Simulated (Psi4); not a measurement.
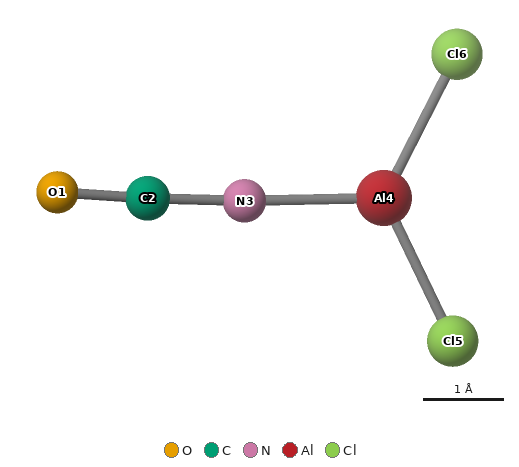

Fig. 1: The structure as given in the input (ball-and-stick view, seen at a tilt; atoms are numbered from 1 in the order of the input). Sticks mark near contacts. Bond lengths as drawn: Al–Cl 2.00 to 2.03 Å, Al–N 1.76 Å, C–N 1.22 Å and C–O 1.14 Å.

# Geometry relaxation of CAlCl$_{2}$NO (part 1 of 2)

CAlCl$_{2}$NO, computed with PBE/def2-SVP, RKS, dispersion D4 (Psi4 1.11).

The run did not end well. The geometry comes from this level: GFN2-xTB, rattled.

**Input (run.py)**
```python
import psi4

psi4.set_memory(4400000000)
psi4.set_num_threads(2)
psi4.set_output_file('output.dat', False)

geom = psi4.geometry("""
0 1
O     -1.836535     2.004879     1.120447
C     -1.164821     1.186299     0.695386
N     -0.408763     0.359917     0.201008
Al     0.743650    -0.793040    -0.467984
Cl    -0.076869    -2.509379    -1.091226
Cl     2.718486    -0.306565    -0.440493
symmetry c1
""")

options = {'basis': 'def2-SVP', 'scf_type': 'df', 'geom_maxiter': 60, 'max_force_g_convergence': 0.0005, 'd_convergence': 1e-06, 'maxiter': 150, 'damping_percentage': 30, 'guess': 'sap'}
psi4.set_options(options)

E = psi4.optimize('pbe-d4', molecule=geom)
print('E =', round(E, 9))
print(geom.to_string(dtype='xyz', units='Angstrom'))
for k, v in sorted(psi4.core.scalar_variables().items()):
    print(f'{k:45s} {v:18.10f}')
```

Hardware: 2 threads of Intel Xeon (Granite Rapids), 64 GiB of memory available, shared host.

Launched with:
```bash
python run.py
```

**What the program printed**
```
Psi4 1.11 release

gradient() will perform analytic gradient computation.

   => Loading Basis Set <=

    Name: DEF2-SVP
    Role: ORBITAL
    Keyword: BASIS

   => PBE-D4(BJ,EEQ)ATM: Empirical Dispersion <=

        a1 =       0.385750
        a2 =       4.806885
       alp =      16.000000
        s6 =       1.000000
        s8 =       0.959481
        s9 =       1.000000
        ga =       3.000000
        gc =       2.000000
        wf =       6.000000

         ---------------------------------------------------------
                                   SCF
                              RKS Reference
                        2 Threads,   4196 MiB Core
         ---------------------------------------------------------

  ==> Geometry <==

    Molecular point group: c1
    Full point group: C1

    Geometry (in Angstrom), charge = 0, multiplicity = 1:

       Center              X                  Y                   Z               Mass
    ------------   -----------------  -----------------  -----------------  -----------------
         O           -2.292649224524     2.498153795045     1.387574178650    15.994914619570
         C           -1.620935224524     1.679573795045     0.962513178650    12.000000000000
         N           -0.864877224524     0.853191795045     0.468135178650    14.003074004430
         AL           0.287535775476    -0.299765204955    -0.200856821350    26.981538530000
         CL          -0.532983224524    -2.016104204955    -0.824098821350    34.968852682000
         CL           2.262371775476     0.186709795045    -0.173365821350    34.968852682000

  Running in c1 symmetry.

  Rotational constants: A =      0.07364  B =      0.03756  C =      0.02487 [cm^-1]
  Rotational constants: A =   2207.63856  B =   1125.92701  C =    745.72637 [MHz]
  Nuclear repulsion =  357.054225377517128

  Charge       = 0
  Multiplicity = 1
  Electrons    = 68
  Nalpha       = 34
  Nbeta        = 34

  ==> Algorithm <==

  SCF Algorithm Type is DF.
  DIIS enabled.
  MOM disabled.
  Fractional occupation disabled.
  Guess Type is SAP.
  Energy threshold   = 1.00e-08
  Density threshold  = 1.00e-06
  Integral threshold = 1.00e-12

  ==> Primary Basis <==

  Basis Set: DEF2-SVP
    Blend: DEF2-SVP
    Number of shells: 42
    Number of basis functions: 96
    Number of Cartesian functions: 102
    Spherical Harmonics?: true
    Max angular momentum: 2

  ==> DFT Potential <==

   => LibXC <=

    Version 7.1.2

   => Composite Functional: PBE-D4BJEEQATM <=

    PBE GGA Exchange-Correlation Functional

    Deriv               =              1
    GGA                 =           TRUE
    Meta                =          FALSE

    Exchange Hybrid     =          FALSE
    MP2 Hybrid          =          FALSE

   => Exchange Functionals <=

    1.0000     XC_GGA_X_PBE

   => Correlation Functionals <=

    1.0000     XC_GGA_C_PBE

   => LibXC Density Thresholds  <==

    XC_GGA_C_PBE:  1.00E-12
    XC_GGA_X_PBE:  1.00E-15

   => Molecular Quadrature <=

    Radial Scheme          =       TREUTLER
    Pruning Scheme         =           NONE
    Nuclear Scheme         =       TREUTLER

    Blocking Scheme        =         OCTREE
    BS radius alpha        =              1
    Pruning alpha          =              1
    Radial Points          =             75
    Spherical Points       =            302
    Total Points           =         129014
    Total Blocks           =           1062
    Max Points             =            256
    Max Functions          =             88
    Weights Tolerance      =       1.00E-15

   => Loading Basis Set <=

    Name: (DEF2-SVP AUX)
    Role: JKFIT
    Keyword: DF_BASIS_SCF

  ==> Integral Setup <==

  DFHelper Memory: AOs need 0.042 GiB; user supplied 2.840 GiB.
  SCF_SUBTYPE=INCORE selected. In-core MEM_DF algorithm will be used.
  Using in-core AOs.

  ==> MemDFJK: Density-Fitted J/K Matrices <==

    J tasked:                   Yes
    K tasked:                    No
    wK tasked:                   No
    Memory [MiB]:              2908
    Algorithm:                 Core
    Schwarz Cutoff:           1E-12
    Mask sparsity (%):      10.8724
    Fitting Condition:        1E-10

   => Auxiliary Basis Set <=

  Basis Set: (DEF2-SVP AUX)
    Blend: DEF2-UNIVERSAL-JKFIT
    Number of shells: 189
    Number of basis functions: 613
    Number of Cartesian functions: 740
    Spherical Harmonics?: true
    Max angular momentum: 4

  Cached 100.0% of DFT collocation blocks in 0.233 [GiB].

  Minimum eigenvalue in the overlap matrix is 3.2513862316E-03.
  Reciprocal condition number of the overlap matrix is 7.8704954896E-04.
    Using symmetric orthogonalization.

  ==> Pre-Iterations <==

  ==> SAP guess <==

   => Molecular Quadrature <=

    Radial Scheme          =       TREUTLER
    Pruning Scheme         =           NONE
    Nuclear Scheme         =       TREUTLER

    Blocking Scheme        =         OCTREE
    BS radius alpha        =              1
    Pruning alpha          =              1
    Radial Points          =             75
    Spherical Points       =            302
    Total Points           =         129013
    Total Blocks           =           1062
    Max Points             =            256
    Max Functions          =             88
    Weights Tolerance      =       1.00E-15

   -------------------------------------------------------
    Irrep   Nso     Nmo     Nalpha   Nbeta   Ndocc  Nsocc
   -------------------------------------------------------
     A         96      96      34      34      34       0
   -------------------------------------------------------
    Total      96      96      34      34      34       0
   -------------------------------------------------------

  ==> Iterations <==

                           Total Energy        Delta E     RMS |[F,P]|

   @DF-RKS iter   1: -1328.95736750775609   -1.32896e+03   1.38619e-02 DIIS/ADIIS
   @DF-RKS iter   2: -1323.09741386775590    5.85995e+00   2.66419e-02 DIIS/ADIIS/DAMP=30%
   @DF-RKS iter   3: -1327.35965947860359   -4.26225e+00   4.70552e-03 DIIS/ADIIS/DAMP=30%
   @DF-RKS iter   4: -1328.55783548182535   -1.19818e+00   6.57245e-03 DIIS/ADIIS/DAMP=30%
   @DF-RKS iter   5: -1329.56741750463493   -1.00958e+00   3.48252e-03 DIIS/ADIIS/DAMP=30%
   @DF-RKS iter   6: -1329.77970219263830   -2.12285e-01   2.40584e-03 DIIS/ADIIS/DAMP=30%
   @DF-RKS iter   7: -1329.83225514696824   -5.25530e-02   1.86588e-03 DIIS/ADIIS/DAMP=30%
   @DF-RKS iter   8: -1329.78870226358572    4.35529e-02   6.82869e-04 DIIS/ADIIS/DAMP=30%
   @DF-RKS iter   9: -1329.92044764600314   -1.31745e-01   7.36409e-04 DIIS/ADIIS/DAMP=30%
   @DF-RKS iter  10: -1329.94431687582573   -2.38692e-02   4.92175e-04 DIIS/ADIIS/DAMP=30%
   @DF-RKS iter  11: -1329.91218239923614    3.21345e-02   2.24591e-04 DIIS/ADIIS/DAMP=30%
   @DF-RKS iter  12: -1329.93237176131424   -2.01894e-02   1.67787e-04 DIIS/ADIIS/DAMP=30%
   @DF-RKS iter  13: -1329.93252091417617   -1.49153e-04   9.64307e-05 DIIS/DAMP=30%
   @DF-RKS iter  14: -1329.93020647489516    2.31444e-03   4.89052e-05 DIIS/DAMP=30%
   @DF-RKS iter  15: -1329.93020281278314    3.66211e-06   2.86732e-05 DIIS/DAMP=30%
   @DF-RKS iter  16: -1329.93086688007884   -6.64067e-04   2.01214e-05 DIIS/DAMP=30%
   @DF-RKS iter  17: -1329.93098774378427   -1.20864e-04   1.25897e-05 DIIS/DAMP=30%
   @DF-RKS iter  18: -1329.93128594222298   -2.98198e-04   1.01588e-05 DIIS/DAMP=30%
   @DF-RKS iter  19: -1329.93128965232336   -3.71010e-06   1.39619e-05 DIIS/DAMP=30%
   @DF-RKS iter  20: -1329.93124801978638    4.16325e-05   1.26850e-05 DIIS/DAMP=30%
   @DF-RKS iter  21: -1329.93140790748453   -1.59888e-04   7.23937e-06 DIIS/DAMP=30%
   @DF-RKS iter  22: -1329.93160866188373   -2.00754e-04   5.21660e-06 DIIS/DAMP=30%
   @DF-RKS iter  23: -1329.93134426825850    2.64394e-04   3.79287e-06 DIIS/DAMP=30%
   @DF-RKS iter  24: -1329.93133881351037    5.45475e-06   3.73249e-06 DIIS/DAMP=30%
   @DF-RKS iter  25: -1329.93138186149304   -4.30480e-05   1.65287e-07 DIIS/DAMP=30%
   @DF-RKS iter  26: -1329.93129882379412    8.30377e-05   4.19357e-07 DIIS/DAMP=30%
   @DF-RKS iter  27: -1329.93130774533415   -8.92154e-06   1.97678e-07 DIIS/DAMP=30%
   @DF-RKS iter  28: -1329.93130674740792    9.97926e-07   1.86639e-07 DIIS/DAMP=30%
   @DF-RKS iter  29: -1329.93130583003358    9.17374e-07   1.53208e-07 DIIS/DAMP=30%
   @DF-RKS iter  30: -1329.93130665223339   -8.22200e-07   8.97207e-08 DIIS/DAMP=30%
   @DF-RKS iter  31: -1329.93130732753389   -6.75300e-07   3.34087e-08 DIIS/DAMP=30%
   @DF-RKS iter  32: -1329.93130669536731    6.32167e-07   3.45446e-08 DIIS/DAMP=30%
   @DF-RKS iter  33: -1329.93130671595122   -2.05839e-08   1.88766e-08 DIIS/DAMP=30%
   @DF-RKS iter  34: -1329.93130687846383   -1.62513e-07   4.74208e-09 DIIS/DAMP=30%
   @DF-RKS iter  35: -1329.93130666884576    2.09618e-07   9.72691e-09 DIIS/DAMP=30%
   @DF-RKS iter  36: -1329.93130668716412   -1.83184e-08   1.20304e-09 DIIS/DAMP=30%
   @DF-RKS iter  37: -1329.93130671864697   -3.14828e-08   6.35658e-10 DIIS/DAMP=30%
   @DF-RKS iter  38: -1329.93130669233778    2.63092e-08   9.75975e-10 DIIS/DAMP=30%
   @DF-RKS iter  39: -1329.93130667954438    1.27934e-08   8.54783e-10 DIIS/DAMP=30%
   @DF-RKS iter  40: -1329.93130667695573    2.58865e-09   9.02991e-10 DIIS/DAMP=30%
  Energy and wave function converged.

  ==> Post-Iterations <==

   Electrons on quadrature grid:
      Ntotal   =   68.0000015797 ; deviation = 1.580e-06

    Orbital Energies [Eh]
    ---------------------

    Doubly Occupied:

       1A   -100.648684     2A   -100.647624     3A    -55.447276
       4A    -18.811073     5A    -14.005434     6A    -10.026666
       7A     -9.186023     8A     -9.185803     9A     -7.012776
      10A     -7.012350    11A     -7.008072    12A     -7.007908
      13A     -7.007224    14A     -7.006901    15A     -4.000290
      16A     -2.609348    17A     -2.604843    18A     -2.603433
      19A     -1.025992    20A     -0.828399    21A     -0.766107
      22A     -0.755264    23A     -0.501027    24A     -0.445010
      25A     -0.423217    26A     -0.422257    27A     -0.391195
      28A     -0.362069    29A     -0.325832    30A     -0.313912
      31A     -0.307350    32A     -0.303705    33A     -0.272964
      34A     -0.263756

    Virtual:

      35A     -0.065206    36A     -0.051472    37A      0.002843
      38A      0.032663    39A      0.044742    40A      0.081200
      41A      0.100588    42A      0.126069    43A      0.237516
      44A      0.237796    45A      0.249944    46A      0.304060
      47A      0.385777    48A      0.391792    49A      0.405205
      50A      0.408241    51A      0.429503    52A      0.433700
      53A      0.468491    54A      0.584345    55A      0.594819
      56A      0.621934    57A      0.692771    58A      0.695480
      59A      0.697986    60A      0.707388    61A      0.721493
      62A      0.740396    63A      0.750564    64A      0.768626
      65A      0.774322    66A      0.832692    67A      0.853859
      68A      0.856889    69A      0.890922    70A      0.920462
      71A      0.927778    72A      0.942880    73A      0.986977
      74A      1.040655    75A      1.049482    76A      1.088480
      77A      1.104771    78A      1.274839    79A      1.295348
      80A      1.369363    81A      1.479633    82A      1.480369
      83A      1.515427    84A      1.528020    85A      1.547257
      86A      2.104854    87A      2.109142    88A      2.432753
      89A      2.448964    90A      2.549461    91A      2.549706
      92A      2.651560    93A      3.275878    94A      3.327140
      95A      3.333064    96A      3.704951

    Final Occupation by Irrep:
              A
    DOCC [    34 ]
    NA   [    34 ]
    NB   [    34 ]

  @DF-RKS Final Energy: -1329.93130667695573

   => Energetics <=

    Nuclear Repulsion Energy =            357.0542253775171275
    One-Electron Energy =               -2547.1738434108410729
    Two-Electron Energy =                 955.6731914998160846
    DFT Exchange-Correlation Energy =     -95.4780491277957424
    Empirical Dispersion Energy =          -0.0068310156520202
    VV10 Nonlocal Energy =                  0.0000000000000000
    Total Energy =                      -1329.9313066769557281

Computation Completed

Properties will be evaluated at   0.000000,   0.000000,   0.000000 [a0]

Properties computed using the SCF density matrix

 Multipole Moments:

 ------------------------------------------------------------------------------------
     Multipole            Electronic (a.u.)      Nuclear  (a.u.)        Total (a.u.)
 ------------------------------------------------------------------------------------

 L = 1.  Multiply by 2.5417464519 to convert [e a0] to [Debye]
 Dipole X            :          2.0818167           -1.8583099            0.2235067
 Dipole Y            :         -2.2060245            1.9622218           -0.2438027
 Dipole Z            :         -1.2834666            1.1046983           -0.1787683
 Magnitude           :                                                    0.3759696

 ------------------------------------------------------------------------------------

	total time  =          6 seconds =       0.10 minutes

         ------------------------------------------------------------
                                   SCF GRAD
         ------------------------------------------------------------

  ==> Geometry <==

    Molecular point group: c1
    Full point group: C1

    Geometry (in Angstrom), charge = 0, multiplicity = 1:

       Center              X                  Y                   Z               Mass
    ------------   -----------------  -----------------  -----------------  -----------------
         O           -2.292649224524     2.498153795045     1.387574178650    15.994914619570
         C           -1.620935224524     1.679573795045     0.962513178650    12.000000000000
         N           -0.864877224524     0.853191795045     0.468135178650    14.003074004430
         AL           0.287535775476    -0.299765204955    -0.200856821350    26.981538530000
         CL          -0.532983224524    -2.016104204955    -0.824098821350    34.968852682000
         CL           2.262371775476     0.186709795045    -0.173365821350    34.968852682000

  Nuclear repulsion =  357.054225377517184

  ==> Basis Set <==

  Basis Set: DEF2-SVP
    Blend: DEF2-SVP
    Number of shells: 42
    Number of basis functions: 96
    Number of Cartesian functions: 102
    Spherical Harmonics?: true
    Max angular momentum: 2

  ==> DFJKGrad: Density-Fitted SCF Gradients <==

    Gradient:                    1
    J tasked:                  Yes
    K tasked:                   No
    wK tasked:                  No
    Integrals threads:           2
    Memory [MiB]:             3147
    Schwarz Cutoff:          1E-12
    Fitting Condition:       1E-10

   => Auxiliary Basis Set <=

  Basis Set: (DEF2-SVP AUX)
    Blend: DEF2-UNIVERSAL-JKFIT
    Number of shells: 189
    Number of basis functions: 613
    Number of Cartesian functions: 740
    Spherical Harmonics?: true
    Max angular momentum: 4

   => Molecular Quadrature <=

    Radial Scheme          =       TREUTLER
    Pruning Scheme         =           NONE
    Nuclear Scheme         =       TREUTLER

    Blocking Scheme        =         OCTREE
    BS radius alpha        =              1
    Pruning alpha          =              1
    Radial Points          =             75
    Spherical Points       =            302
    Total Points           =         129014
    Total Blocks           =           1062
    Max Points             =            256
    Max Functions          =             88
    Weights Tolerance      =       1.00E-15

  -Total Gradient:
     Atom            X                  Y                   Z
    ------   -----------------  -----------------  -----------------
       1        0.052472628419    -0.056902574581    -0.033786569694
[... cut ...]
         O           -2.331941438234     2.547543617892     1.354346268775    15.994914619570
         C           -1.615449529870     1.703599488023     0.968524854822    12.000000000000
         N           -0.866962255990     0.842229193068     0.547733273949    14.003074004430
         AL           0.278195045522    -0.378846916974    -0.023105941692    26.981538530000
         CL          -0.535465055638    -1.909010117100    -1.133270408603    34.968852682000
         CL           2.288985693233     0.114188247571    -0.020083613983    34.968852682000

  Running in c1 symmetry.

  Rotational constants: A =      0.07207  B =      0.03653  C =      0.02432 [cm^-1]
  Rotational constants: A =   2160.75215  B =   1095.14097  C =    729.18022 [MHz]
  Nuclear repulsion =  352.050951179156471

  Charge       = 0
  Multiplicity = 1
  Electrons    = 68
  Nalpha       = 34
  Nbeta        = 34

  ==> Algorithm <==

  SCF Algorithm Type is DF.
  DIIS enabled.
  MOM disabled.
  Fractional occupation disabled.
  Guess Type is READ.
  Energy threshold   = 1.00e-08
  Density threshold  = 1.00e-06
  Integral threshold = 1.00e-12

   => Molecular Quadrature <=

    Radial Scheme          =       TREUTLER
    Pruning Scheme         =           NONE
    Nuclear Scheme         =       TREUTLER

    Blocking Scheme        =         OCTREE
    BS radius alpha        =              1
    Pruning alpha          =              1
    Radial Points          =             75
    Spherical Points       =            302
    Total Points           =         129009
    Total Blocks           =           1061
    Max Points             =            256
    Max Functions          =             88
    Weights Tolerance      =       1.00E-15

   => Loading Basis Set <=

    Name: DEF2-SVP
    Role: ORBITAL
    Keyword: BASIS

  Reading orbitals from file scr/output.default.241285.180.npy, no projection.

  ==> Integral Setup <==
```

Run time: the Psi4 run behind this (6 atoms in its input) lasted 13 s of wall time on 2 threads of Intel Xeon 6975P-C (Granite Rapids). The machine was shared with other jobs.
